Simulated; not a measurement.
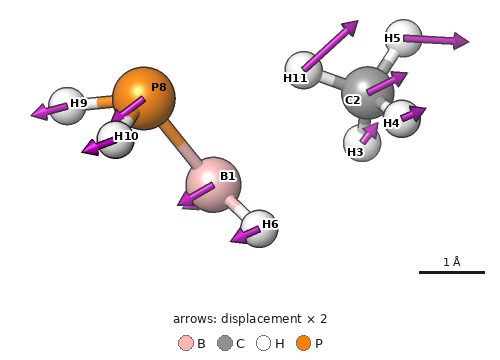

A relaxation of CH$_{8}$BP. The starting structure is drawn; purple arrows show the displacements, 2 times their true length. The two geometries are superimposed by the best rigid fit.

Style: ball-and-stick. Shown at a tilt.

The run was meant to prepare an end point of a later path (reaction) calculation, from a guessed geometry; whether the relaxed structure still is that end point isn't judged here.

These are results of an electronic-structure code, RKS r2SCAN-D4/def2-SVP, not measurements. Settings: no spin polarisation; force threshold 0.03 eV/Å; at most 50 steps.

### What did the optimiser do to the structure, and how much energy did it gain?

The largest move after the best rigid fit is that of an H atom, 0.59 Å. By element the largest moves are H 0.59 Å, C 0.36 Å, P 0.34 Å, B 0.34 Å. Near-neighbour distances that change, for instance: B–P 1.901 → 1.857 Å, C–H 1.106 → 1.099 Å. Among the angles between lasting bonds that change: B–P–H 101.4° → 106.3°, B–P–H 101.8° → 106.3°, H–P–H 98.6° → 100.9°. After 7 accepted moves (8 points after the start) the energy has fallen by 2.95 kcal/mol. Largest force component: 0.38 eV/Å at the start, 0.017 eV/Å at the end. The line search rejected the trial step at point 2 of the run, counted from 0. Cost: 22 s on 2 threads of Arm Neoverse V1, with other jobs on the host, peak memory 0.14 GiB.

Limits of the set-up: the start holds two separate molecules, 2.3 Å apart at their closest, whose relative position is a soft coordinate.
